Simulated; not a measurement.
**Sr on Fe(100): change of the work function**

Aim: the work function of Fe(100) at several coverages of Sr (hollow site), and the dipole that each adsorbate carries.

Calculated with an electronic-structure code; plane-wave DFT, PBEsol, built-in PAW, in the first sound run; inputs show where later runs differ.

## Step 1: Starting point

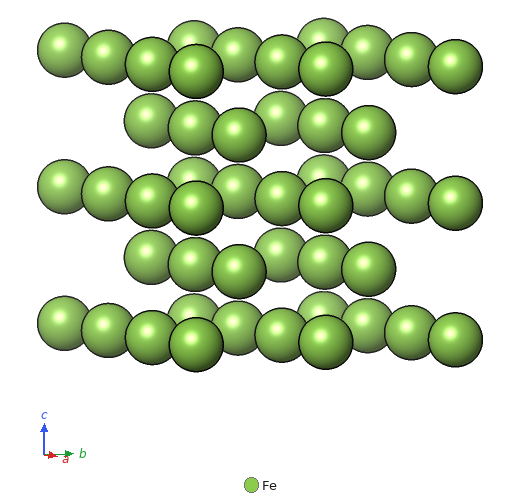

The starting structure, seen from the side, with the c axis up (iron green). 3×2×1 cells are drawn. Some periodic images of atoms are drawn too.

The cell holds 5 atoms: 5 Fe. Cell: a = 2.870 Å, b = 2.870 Å, c = 23.740 Å, α = 90.0°, β = 90.0°, γ = 90.0°. Vacuum lies along c.

## Step 2: The clean slab

The bare slab comes first, as the zero from which every change is counted. The two lowest layers are held at bulk places and the upper ones relax. The dipole correction removes the false field that a one-sided slab makes across the periodic vacuum, so each face gets a flat vacuum level of its own.

Contents of input.yaml:

```yaml
crystal:
  lattice:
    - [2.87, 0.0, 0.0]
    - [0.0, 2.87, 0.0]
    - [0.0, 0.0, 23.74]
  atoms:
    - { symbol: Fe, position: [0.0, 0.0, 0.3791069924], spin: 2.5 }
    - { symbol: Fe, position: [0.5, 0.5, 0.4395534962], spin: 2.5 }
    - { symbol: Fe, position: [0.0, 0.0, 0.5], spin: 2.5 }
    - { symbol: Fe, position: [0.5, 0.5, 0.5604465038], spin: 2.5 }
    - { symbol: Fe, position: [0.0, 0.0, 0.6208930076], spin: 2.5 }
magnetization:
  spin_polarized: true
kpoints:
  mp_grid: { grid: [10, 10, 1] }
hamiltonian:
  xc: pbesol
scf:
  occupations: { method: fermi_dirac, width: 0.1 }
  convergence: { dr2_threshold: 1.0e-08 }
efield:
  axis: 3
  dipole_correction: true
  ramp_position: 0.97
  ramp_width: 0.06
relax:
  f_tol: 0.02
  max_steps: 60
  constraints: [{ sites: [0, 1] }]
output:
  write_potential: true
  write_density: true
  volumetric_format: npy
```

Command:

```
> dft run input.yaml --threads 4 --pin off --max-ram 12288MiB --backend cpu --events-out ev --progress --plain --runs-dir out
```

Numbers of over 12 decimals in the logs are rounded to 6 here.

The program printed:

```text
Engine: dft, aarch64-unknown-linux-gnu
Pseudopotentials: kind: paw
Pseudopotential: Fe, paw, valence charge 16, recommended cutoff 420 eV (normal), Fe.paw
Functional definition: PBEsol
  exchange = pbesol_x
  correlation = pbesol_c
Crystal: 5 atoms, lattice volume = 195.544 Å³
Basis set: ecut = 420 eV, 3827 PW (Γ), exchange–correlation on 40×40×320 points (8 copies of the dense FFT grid, shifted against one another)
Bands: 56, of which v1, the nominal top of the filled ones, is band 40 counted from 1 (39 counted from 0)
Symmetry: 8 space group operations
k-points: 21 of 100
Non-local potential: Fe, projectors of the file, l = 0: 3, l = 1: 2, l = 2: 3, l = 3: 1
PAW form: soft (Blöchl's): semilocal exchange-correlation on the pseudo side does not see the compensation charge
PAW frozen core: Fe, regenerated for the run's functional, and the local potential with it (the file was generated under x = pbe(κ = 0.804, μ = 0.219515), c = pbe(β = 0.066725))
PAW one-centre angular grid: Fe, 590 points (default); XC on 64 Gauss nodes
Initial density: superposition of atomic densities (neutral atoms: chi_scale 0, normalization atom)
Starting moments: Σ|m| = 12.5 μB on 5 of 5 sites
Initial wavefunctions: pseudopotential atomic-orbital guess
Functional: x = pbesol(κ = 0.804, μ = 0.123457), c = pbesol(β = 0.046)
SCF iter   1: F=—  HF=-22240.816038 eV  |F-HF|=—  |Δ(HF+E_count)|=         —  Δρ=4.57e-2 (↑1.90e-2 ↓4.57e-2)  dr2=1.43e1  dr2_m=1.04e0  M=12.560 μB ∫|m|=12.676 μB  β_m=1.00  ethr=3.10e-3  p=0.000 e·Å  D=1.02e-13 V/Å  ΔV_dip=-0.00 eV  dr2_dipole=3.63e-8  V_vac-E_F(+/−)=7.40/7.40 eV  ⟨swp⟩=10.8  Hψ=12325  notcnv=0  defer=22
Mixer restart at iter 1: flushing history
efield: sawtooth ramp at fractional position 0.9700 (set: `efield.ramp_position`, or a place that a band, a saddle search or an elastic batch's reference lends), width 0.0600; the density the first Hamiltonian is built on has a dipole p = 0.000 e·Å; the dipole correction subtracts the counter field D = 1.02e-13 V/Å, which shifts the + side's vacuum level by -0.00 eV against the − side's; the planar-averaged density in the ramp window peaks in size at 5.2e-7 e/Å³
preconditioner: auto → LDOS  [metal: Δε(μ)=0.013 eV  Ē_g=6.391 eV  σ=0.100 eV  W_gap=0.03  n_scr=44 (ndim 8)  ℏωp=16.8 eV  f_vac=0.612  D(μ)=7.13/eV (n_scr^D=62)]
spin=Collinear: LDOS preconditioning applied to the charge; magnetization (m = ρ↑ − ρ↓) channel mixes plain (no charge-response kernel on spin).
SCF iter   2: F=—  HF=-22238.453539 eV  |F-HF|=—  |Δ(HF+E_count)|=    2.36e0  Δρ=1.39e-2 (↑1.39e-2 ↓1.16e-2)  dr2=2.46e0  dr2_m=1.58e-1  M=12.877 μB ∫|m|=13.190 μB  β_m=0.35  ethr=3.10e-3  p=0.000 e·Å  D=9.47e-6 V/Å  ΔV_dip=-0.00 eV  dr2_dipole=1.90e-8  V_vac-E_F(+/−)=5.83/5.83 eV  ⟨swp⟩=3.3  Hψ=4745  notcnv=0  defer=114
density mixer auto → msr1: a metal under ldos (density of states about μ 2.85 of a free-electron gas's, 44 screened modes)
SCF iter   3: F=—  HF=-22239.779242 eV  |F-HF|=—  |Δ(HF+E_count)|=    1.33e0  Δρ=7.29e-3 (↑7.29e-3 ↓5.17e-3)  dr2=2.57e-1  dr2_m=3.76e-2  M=12.944 μB ∫|m|=13.342 μB  β_m=0.46  ethr=3.08e-3  p=-0.000 e·Å  D=-1.14e-7 V/Å  ΔV_dip=0.00 eV  dr2_dipole=2.58e-9  V_vac-E_F(+/−)=4.74/4.74 eV  ⟨swp⟩=2.6  Hψ=3220  notcnv=0  defer=101
SCF iter   4: F=—  HF=-22240.834300 eV  |F-HF|=—  |Δ(HF+E_count)|=         —  Δρ=7.19e-3 (↑7.19e-3 ↓6.46e-3)  dr2=3.36e-2  dr2_m=7.41e-2  M=13.322 μB ∫|m|=13.778 μB  β_m=0.46  ethr=3.21e-4  p=-0.000 e·Å  D=-6.31e-6 V/Å  ΔV_dip=0.00 eV  dr2_dipole=4.10e-9  V_vac-E_F(+/−)=4.06/4.06 eV  ⟨swp⟩=3.5  Hψ=4300  notcnv=0  defer=102
SCF iter   5: F=—  HF=-22241.007926 eV  |F-HF|=—  |Δ(HF+E_count)|=   1.74e-1  Δρ=3.50e-3 (↑3.50e-3 ↓2.85e-3)  dr2=1.31e-2  dr2_m=1.58e-2  M=13.308 μB ∫|m|=13.782 μB  β_m=0.64  ethr=4.20e-5  p=-0.000 e·Å  D=-4.91e-6 V/Å  ΔV_dip=0.00 eV  dr2_dipole=7.86e-10  V_vac-E_F(+/−)=3.88/3.88 eV  ⟨swp⟩=2.8  Hψ=5065  notcnv=0  defer=109
SCF iter   6: F=—  HF=-22241.040308 eV  |F-HF|=—  |Δ(HF+E_count)|=   3.24e-2  Δρ=1.90e-3 (↑1.90e-3 ↓1.45e-3)  dr2=5.33e-3  dr2_m=3.79e-3  M=13.351 μB ∫|m|=13.828 μB  β_m=0.71  ethr=1.64e-5  p=-0.000 e·Å  D=-2.77e-6 V/Å  ΔV_dip=0.00 eV  dr2_dipole=3.52e-10  V_vac-E_F(+/−)=3.92/3.92 eV  ⟨swp⟩=2.3  Hψ=4101  notcnv=0  defer=111
SCF iter   7: F=—  HF=-22241.041175 eV  |F-HF|=—  |Δ(HF+E_count)|=   8.67e-4  Δρ=5.43e-4 (↑5.43e-4 ↓3.70e-4)  dr2=4.61e-4  dr2_m=2.28e-4  M=13.339 μB ∫|m|=13.819 μB  β_m=0.75  ethr=6.66e-6  p=-0.000 e·Å  D=-1.06e-6 V/Å  ΔV_dip=0.00 eV  dr2_dipole=1.07e-11  V_vac-E_F(+/−)=3.91/3.91 eV  ⟨swp⟩=2.0  Hψ=3891  notcnv=0  defer=111
SCF iter   8: F=—  HF=-22241.041465 eV  |F-HF|=—  |Δ(HF+E_count)|=   2.90e-4  Δρ=2.62e-4 (↑2.62e-4 ↓2.15e-4)  dr2=2.01e-4  dr2_m=4.00e-5  M=13.341 μB ∫|m|=13.823 μB  β_m=0.73  ethr=5.77e-7  p=-0.000 e·Å  D=-5.88e-7 V/Å  ΔV_dip=0.00 eV  dr2_dipole=4.51e-12  V_vac-E_F(+/−)=3.91/3.91 eV  ⟨swp⟩=3.7  Hψ=5136  notcnv=0  defer=111
SCF iter   9: F=—  HF=-22241.041477 eV  |F-HF|=—  |Δ(HF+E_count)|=   1.25e-5  Δρ=9.49e-5 (↑9.11e-5 ↓9.49e-5)  dr2=2.96e-5  dr2_m=8.27e-6  M=13.343 μB ∫|m|=13.826 μB  β_m=0.82  ethr=2.51e-7  p=-0.000 e·Å  D=-1.59e-7 V/Å  ΔV_dip=0.00 eV  dr2_dipole=7.50e-12  V_vac-E_F(+/−)=3.91/3.91 eV  ⟨swp⟩=2.0  Hψ=3881  notcnv=0  defer=111
SCF iter  10: F=—  HF=-22241.041485 eV  |F-HF|=—  |Δ(HF+E_count)|=   7.56e-6  Δρ=4.98e-5 (↑4.98e-5 ↓1.71e-5)  dr2=7.40e-6  dr2_m=7.78e-7  M=13.344 μB ∫|m|=13.826 μB  β_m=0.76  ethr=3.71e-8  p=-0.000 e·Å  D=-5.42e-8 V/Å  ΔV_dip=0.00 eV  dr2_dipole=3.67e-11  V_vac-E_F(+/−)=3.92/3.92 eV  ⟨swp⟩=2.1  Hψ=3873  notcnv=0  defer=111
SCF iter  11: F=—  HF=-22241.041484 eV  |F-HF|=—  |Δ(HF+E_count)|=   9.14e-7  Δρ=3.41e-5 (↑3.41e-5 ↓1.60e-5)  dr2=2.57e-6  dr2_m=4.58e-7  M=13.344 μB ∫|m|=13.826 μB  β_m=0.70  ethr=9.25e-9  p=0.000 e·Å  D=6.32e-8 V/Å  ΔV_dip=-0.00 eV  dr2_dipole=8.99e-12  V_vac-E_F(+/−)=3.92/3.92 eV  ⟨swp⟩=2.6  Hψ=3979  notcnv=0  defer=111
SCF iter  12: F=—  HF=-22241.041483 eV  |F-HF|=—  |Δ(HF+E_count)|=   3.38e-7  Δρ=5.14e-6 (↑3.29e-6 ↓5.14e-6)  dr2=5.29e-8  dr2_m=2.05e-8  M=13.344 μB ∫|m|=13.827 μB  β_m=0.85  ethr=3.21e-9  p=0.000 e·Å  D=1.30e-8 V/Å  ΔV_dip=-0.00 eV  dr2_dipole=2.15e-13  V_vac-E_F(+/−)=3.92/3.92 eV  ⟨swp⟩=2.2  Hψ=3522  notcnv=0  defer=111
SCF iter  13: F=—  HF=-22241.041484 eV  |F-HF|=—  |Δ(HF+E_count)|=   9.37e-8  Δρ=1.27e-6 (↑1.27e-6 ↓1.17e-6)  dr2=1.36e-8  dr2_m=6.22e-10  M=13.344 μB ∫|m|=13.826 μB  β_m=0.85  ethr=6.62e-11  p=0.000 e·Å  D=5.05e-8 V/Å  ΔV_dip=-0.00 eV  dr2_dipole=1.93e-13  V_vac-E_F(+/−)=3.92/3.92 eV  ⟨swp⟩=3.0  Hψ=4236  notcnv=0  defer=111
[...]
spin=Collinear: LDOS preconditioning applied to the charge; magnetization (m = ρ↑ − ρ↓) channel mixes plain (no charge-response kernel on spin).
SCF iter   2: F=—  HF=-22241.146435 eV  |F-HF|=—  |Δ(HF+E_count)|=   2.50e-4  Δρ=2.63e-4 (↑2.63e-4 ↓2.58e-4)  dr2=1.25e-3  dr2_m=1.24e-5  M=12.938 μB ∫|m|=13.356 μB  β_m=0.32  ethr=4.01e-6  p=-0.004 e·Å  D=-3.49e-3 V/Å  ΔV_dip=0.08 eV  dr2_dipole=3.77e-4  V_vac-E_F(+/−)=4.01/3.93 eV  ⟨swp⟩=2.0  Hψ=3570  notcnv=0  defer=106
density mixer auto → msr1: a metal under ldos (density of states about μ 2.58 of a free-electron gas's, 44 screened modes)
SCF iter   3: F=—  HF=-22241.146414 eV  |F-HF|=—  |Δ(HF+E_count)|=   2.03e-5  Δρ=2.49e-4 (↑2.49e-4 ↓1.13e-4)  dr2=3.54e-4  dr2_m=3.19e-5  M=12.939 μB ∫|m|=13.358 μB  β_m=0.60  ethr=1.56e-6  p=-0.004 e·Å  D=-3.56e-3 V/Å  ΔV_dip=0.08 eV  dr2_dipole=8.63e-5  V_vac-E_F(+/−)=4.01/3.93 eV  ⟨swp⟩=1.1  Hψ=2358  notcnv=0  defer=106
SCF iter   4: F=—  HF=-22241.146507 eV  |F-HF|=—  |Δ(HF+E_count)|=   9.21e-5  Δρ=6.71e-5 (↑6.55e-5 ↓6.71e-5)  dr2=5.89e-5  dr2_m=2.68e-6  M=12.939 μB ∫|m|=13.358 μB  β_m=0.59  ethr=4.43e-7  p=-0.004 e·Å  D=-3.26e-3 V/Å  ΔV_dip=0.08 eV  dr2_dipole=3.02e-6  V_vac-E_F(+/−)=4.00/3.92 eV  ⟨swp⟩=2.0  Hψ=2954  notcnv=0  defer=106
SCF iter   5: F=—  HF=-22241.146523 eV  |F-HF|=—  |Δ(HF+E_count)|=   1.69e-5  Δρ=7.49e-5 (↑7.49e-5 ↓2.36e-5)  dr2=8.96e-6  dr2_m=3.42e-6  M=12.940 μB ∫|m|=13.359 μB  β_m=0.61  ethr=7.36e-8  p=-0.003 e·Å  D=-3.15e-3 V/Å  ΔV_dip=0.07 eV  dr2_dipole=5.14e-7  V_vac-E_F(+/−)=4.00/3.92 eV  ⟨swp⟩=2.5  Hψ=4046  notcnv=0  defer=106
SCF iter   6: F=—  HF=-22241.146527 eV  |F-HF|=—  |Δ(HF+E_count)|=   3.41e-6  Δρ=1.39e-5 (↑6.68e-6 ↓1.39e-5)  dr2=8.05e-7  dr2_m=1.35e-7  M=12.939 μB ∫|m|=13.359 μB  β_m=0.67  ethr=1.12e-8  p=-0.003 e·Å  D=-3.05e-3 V/Å  ΔV_dip=0.07 eV  dr2_dipole=3.55e-8  V_vac-E_F(+/−)=3.99/3.92 eV  ⟨swp⟩=2.2  Hψ=3265  notcnv=0  defer=106
SCF iter   7: F=—  HF=-22241.146529 eV  |F-HF|=—  |Δ(HF+E_count)|=   1.64e-6  Δρ=1.64e-5 (↑1.64e-5 ↓4.20e-6)  dr2=8.04e-7  dr2_m=1.53e-7  M=12.939 μB ∫|m|=13.359 μB  β_m=0.67  ethr=1.01e-9  p=-0.003 e·Å  D=-3.00e-3 V/Å  ΔV_dip=0.07 eV  dr2_dipole=8.09e-8  V_vac-E_F(+/−)=3.99/3.92 eV  ⟨swp⟩=2.9  Hψ=4317  notcnv=0  defer=106
SCF iter   8: F=—  HF=-22241.146529 eV  |F-HF|=—  |Δ(HF+E_count)|=   3.13e-7  Δρ=8.96e-6 (↑8.96e-6 ↓3.08e-6)  dr2=2.49e-7  dr2_m=4.92e-8  M=12.939 μB ∫|m|=13.359 μB  β_m=0.65  ethr=1.01e-9  p=-0.003 e·Å  D=-2.99e-3 V/Å  ΔV_dip=0.07 eV  dr2_dipole=1.37e-8  V_vac-E_F(+/−)=3.99/3.92 eV  ⟨swp⟩=2.1  Hψ=3069  notcnv=0  defer=106
SCF iter   9: F=—  HF=-22241.146529 eV  |F-HF|=—  |Δ(HF+E_count)|=   2.87e-8  Δρ=4.50e-6 (↑4.50e-6 ↓1.65e-6)  dr2=6.09e-8  dr2_m=1.01e-8  M=12.939 μB ∫|m|=13.359 μB  β_m=0.59  ethr=3.11e-10  p=-0.003 e·Å  D=-2.97e-3 V/Å  ΔV_dip=0.07 eV  dr2_dipole=5.43e-9  V_vac-E_F(+/−)=3.99/3.92 eV  ⟨swp⟩=2.2  Hψ=3185  notcnv=0  defer=106
SCF iter  10: F=—  HF=-22241.146529 eV  |F-HF|=—  |Δ(HF+E_count)|=   9.06e-9  Δρ=1.25e-6 (↑1.25e-6 ↓8.41e-7)  dr2=7.80e-9  dr2_m=1.29e-9  M=12.939 μB ∫|m|=13.359 μB  β_m=0.58  ethr=7.61e-11  p=-0.003 e·Å  D=-2.97e-3 V/Å  ΔV_dip=0.07 eV  dr2_dipole=1.68e-9  V_vac-E_F(+/−)=3.99/3.92 eV  ⟨swp⟩=2.7  Hψ=4036  notcnv=0  defer=106
SCF iter  11: F=—  HF=-22241.146529 eV  |F-HF|=—  |Δ(HF+E_count)|=   1.02e-8  Δρ=7.31e-7 (↑7.31e-7 ↓2.94e-7)  dr2=1.00e-9  dr2_m=4.23e-10  M=12.939 μB ∫|m|=13.359 μB  β_m=0.61  ethr=9.75e-12  p=-0.003 e·Å  D=-2.97e-3 V/Å  ΔV_dip=0.07 eV  dr2_dipole=2.16e-10  V_vac-E_F(+/−)=3.99/3.92 eV  ⟨swp⟩=3.0  Hψ=4154  notcnv=0  defer=106
SCF iter  12: F=-22241.146529 eV  HF=-22241.146529 eV  |F-HF|=7.58e-9  |Δ(HF+E_count)|=   1.22e-9  Δρ=9.39e-7 (↑1.57e-7 ↓9.39e-7)  dr2=6.59e-9  dr2_m=4.35e-10  M=12.939 μB ∫|m|=13.359 μB  ethr=1.26e-12  p=-0.003 e·Å  D=-2.97e-3 V/Å  ΔV_dip=0.07 eV  dr2_dipole=1.76e-9  V_vac-E_F(+/−)=3.99/3.92 eV  ⟨swp⟩=5.8  Hψ=13128  notcnv=0
SCF 4 converged in 12 iterations: F = -22241.146529 eV  dr2 = 6.59e-9
relax step   4: F+E_penalty+E_count = -22241.14652886 eV  Δ(F+E_penalty+E_count) = -6.143e-4 eV  max|allowed force component| = 4.093e-3 eV/Å  Δτ_max = 0.0183 Å  (12 SCF iters, accepted)
NSCF: frozen V_eff on 21 k-points
the band table was solved once a step of the walk had ended and its energy, with any forces and stress, was formed, with the checks that follow a solve (12877 applications of the Hamiltonian). They found nothing against the state; the energy, forces and stress were not computed again (output.eigenvalues in the input reference)
WARN: The output density's exchange-correlation potential varies sharply where the density is thin. Do not read a vacuum level from v_tot or v_xc, or from such a field of the output density. On a cell that repeats whose density bears no net charge and no dipole along the vacuum's axis use v_es (v_loc + v_h of the components); under efield.dipole_correction with no amplitude use v_es + v_field, which holds any externa [...]
SCF converged after 12 iterations
Magnetization: 12.9392 μB (46.4696 up, 33.5304 down)
Absolute magnetization: 13.3589 μB (∫|ρ↑−ρ↓|, with the PAW one-centre terms)
Spin contamination: 0.1856 ħ² per cell (⟨S²⟩ above its minimum at these occupations)
Per-site moments (μB) at R_I (Å): [(2.966636, 1.025266), (2.295783, 1.005737), (2.378024, 1.005737), (2.184021, 0.991297), (2.863644, 0.991297)]
Free energy (F): -22241.146529 eV
Harris-Foulkes:  -22241.146529 eV  (|F-HF|=7.58e-9)
Internal energy: -22240.951949 eV  (E = F + TS)
E sigma→0 (E₀):  -22241.049239 eV
Entropy (-TS):   -0.194580 eV (-38.916 meV/atom)
Fermi energy:    2.702446 eV
Dipole field:    D = -0.002913 V/Å  (p = -0.003148 e·Å, saw-weighted, corrected)
Work function:   Φ+ = 3.9882 eV   Φ− = 3.9190 eV
Levels:          The Fermi level and band energies are counted from a zero that moves with the ramp; work functions are not
--- Per-component energies (eV) ---
  E_band       = -2324.789214
  E_kinetic    = 1744.206892
  E_local      = -152589.702130  (includes V_loc(G=0)·N_el)
  E_nonlocal   = 1113.232010
  E_hartree    = 74828.466577
  E_xc         = -578.942371
  E_vxc        = -748.263488  (∫ρ·V_xc dr)
  E_paw        = -6683.240415  (= ΣΔE_a)
  E_vpaw       = -1501.173441  (= ΣTr[D̂ρ^β])
  E_aug_tail   = 0.004188  (compensation charges beyond the density's cutoff)
  E_efield     = 0.000005  (sawtooth field / dipole correction)
  E_vefield    = -0.022426  (∫n·V_field dr)
  E_ewald      = 59924.127286
  E_core_change = 0.896008  (= ΣΔE_core)
  E_smearing   = -0.194580  (= −TS)
  E_closure    = 0.000000  (closes the sum)
  Σ components = -22241.146529   (vs F -22241.146529, Δ=0.00e0)
--- Forces (eV/Å), atoms counted from 1 ---
  atom   1  Fe     0.00000000     0.00000000     0.77885418
  atom   2  Fe    -0.00000000     0.00000000    -0.77690136
  atom   3  Fe     0.00000000     0.00000000    -0.00409332
  atom   4  Fe     0.00000000     0.00000000     0.00272895
  atom   5  Fe    -0.00000000     0.00000000    -0.00063068
  max |Σ_I F_I| component: 4.22e-5 eV/Å
--- Band table (eV; the first three rows and the last of 42) ---
  k-point 0 ↑: bands = [... 36 lower, 0.6114, 0.6983, 0.8457, 1.1192, 1.2821, 1.2821, 1.4288, 1.8258, ... 12 higher]
  k-point 1 ↑: bands = [... 36 lower, 0.7955, 0.8199, 0.8477, 1.0400, 1.2766, 1.4523, 1.5768, 1.8006, ... 12 higher]
  k-point 2 ↑: bands = [... 36 lower, 0.9141, 0.9793, 1.0502, 1.2727, 1.3726, 1.4622, 1.7698, 1.8043, ... 12 higher]
  k-point 20 ↓: bands = [... 36 lower, 4.0179, 4.1374, 4.4268, 4.4342, 4.4768, 4.5121, 4.5214, 4.5231, ... 12 higher]
--- Relaxed structure (4 steps of the walk, 4 accepted, 0 SCFs on fresh bases) ---
  F+E_penalty+E_count = -22241.14652886 eV   max|allowed force component| = 4.093e-3 eV/Å
  atoms:
    - { symbol: Fe, position: [0.0, 0.0, 0.3791069924] }
    - { symbol: Fe, position: [0.5, 0.5, 0.4395534962] }
    - { symbol: Fe, position: [0, 0.0, 0.496476] }
    - { symbol: Fe, position: [0.5, 0.5, 0.555185] }
    - { symbol: Fe, position: [0, 0.0, 0.609402] }
```

Wall time 70 s (4 threads of Arm Neoverse V1, shared host); peak memory 0.73 GiB.

The steps of the relaxation:

```
step  energy less that of the first step (eV)  largest force component (eV/Å)
   1                                   0.0000                          0.8578
   2                                  -0.0810                          0.4581
   3                                  -0.1044                          0.0687
   4                                  -0.1050                          0.0041
```

Forces are held to the 8 operations that the run works with; a distortion that breaks them can't arise in this run.

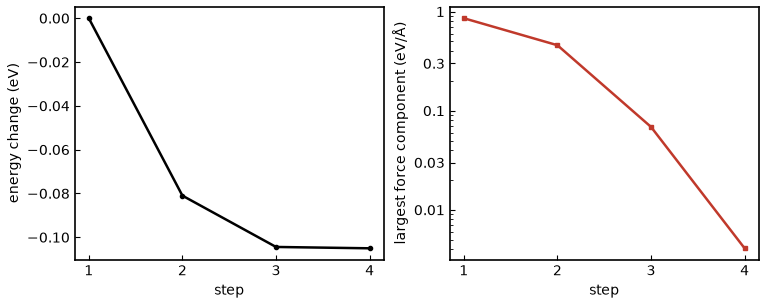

Energy and largest force along the relaxation.

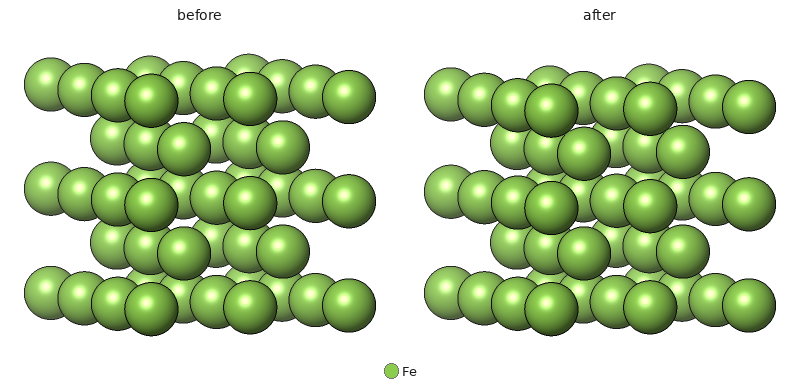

The structure before and after the relaxation, drawn at the same scale.

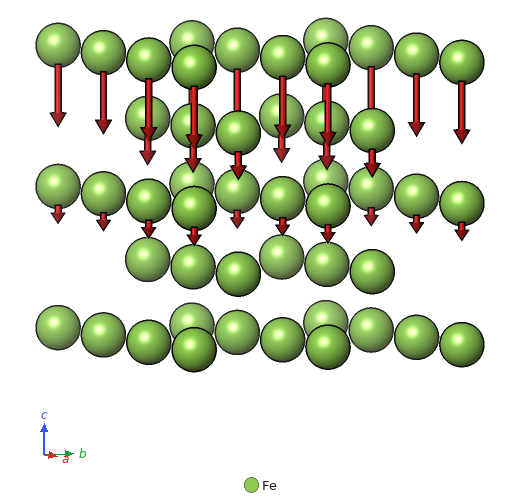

Displacements in the relaxation, exaggerated; the longest in the cell stands for 0.27 Å. 3×2×1 cells are drawn. Some periodic images of atoms are drawn too.

The atoms that moved most (Å):

```csv
atom,dx,dy,dz,length
Fe5,0.000,0.000,-0.273,0.273
Fe4,0.000,0.000,-0.125,0.125
Fe3,0.000,0.000,-0.084,0.084
```

This step gave:

```
energy at zero smearing        : -22241.0492 eV
total moment                   : 12.94 μB
site moments                   : 2.967, 2.296, 2.378, 2.184, 2.864 μB
work function, upper face      : 3.988 eV
work function, lower face      : 3.919 eV
dipole along the normal        : -0.003148 e·Å
step between the vacuum levels : 0.06918 eV
```

Running mean over 1.435 Å of the planar mean; the ramp of the sawtooth is left out. Electron's electrostatic potential energy less the Fermi level against z:

| z (Å) | electron's electrostatic potential energy less the Fermi level (eV) |
| --- | --- |
| 4 | 3.92 |
| 6 | 3.88 |
| 8 | -0.783 |
| 10 | -9.58 |
| 12 | -9.90 |
| 14 | -10.9 |
| 16 | 2.74 |
| 18 | 3.98 |
| 20 | 3.99 |

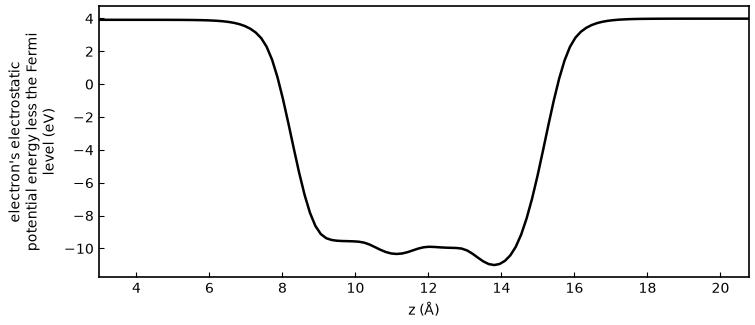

Electron's electrostatic potential energy less the Fermi level against z.

(Part 1 of 6 ends here.)

[Logs are printed without paths, hosts, clocks, repeated set-up lines and the standing remarks that a program may print on its own settings, such as how far it seeks lower states.]

[Hosts, paths, dates, database ids (printed as entryN), source tags and the programs' standing remarks are cut or masked in the printed files.]

[Maps of the electrostatic potential energy from the program leave out the sawtooth potential of an applied field or a dipole correction, so their vacuum need not be flat; planar profiles and work functions include it.]
